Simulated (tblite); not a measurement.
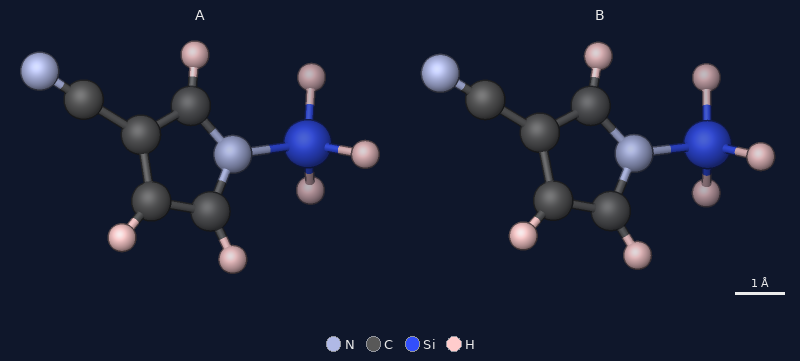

Two geometries of C5H6N2Si, drawn at one scale. One is the start of a relaxation, the other its converged end. A ball-and-stick model, seen at a tilt.

The calculation used GFN2-xTB geometry optimisation, gas phase in tblite 0.8.0. 

Which of the two is the end point?

Structure B is the relaxed one. The largest move after the best rigid fit is that of an H atom, 0.16 Å. By element the largest moves are H 0.16 Å, N 0.05 Å, C 0.05 Å, Si 0.02 Å. Near-neighbour distances that change, for instance: C–C 1.470 → 1.400 Å, N–Si 1.800 → 1.758 Å, C–C 1.387 → 1.426 Å, C–C 1.381 → 1.358 Å. Among the angles between lasting bonds that change: N–C–H 127.9° → 120.2°, C–C–H 122.5° → 129.8°, N–C–H 127.8° → 121.4°. Over 33 geometry steps the energy falls by 30.7 kJ/mol. The run took 0.35 s on 1 thread of Arm Neoverse N1 (shared host).
